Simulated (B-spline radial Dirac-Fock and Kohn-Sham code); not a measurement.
Neutral barium, N4 (4d3/2) edge at 92.6 eV. Level of theory: the first Born approximation on oscillator strengths in a Dirac–Hartree–Slater potential with a Latter tail, continuum alone (no white lines or fine structure); calculated with a radial B-spline solver.

What should this plot look like? Energy-differential cross section of an inner-shell edge in electron energy loss, for the beam voltage and collection angle in the key.

The spectrum shows a delayed maximum about 10 eV above the edge: 720 b/eV just above threshold, 1100 b/eV at most and 55 b/eV 300 eV higher, for 120 kV, 100 mrad. Integrated over the first 100 eV that is 37100 b. For 300 kV, 10 mrad the peak is 600 b/eV.

The computed plot:

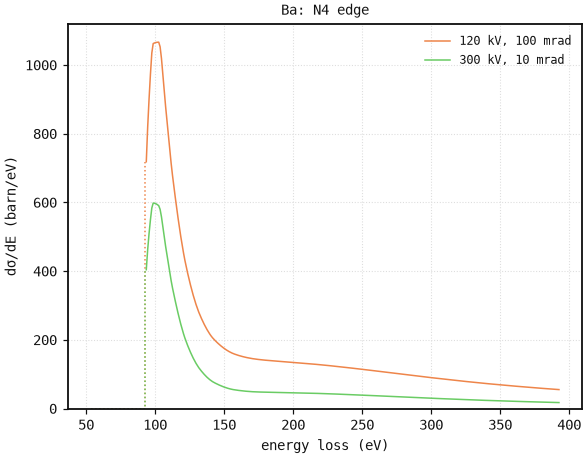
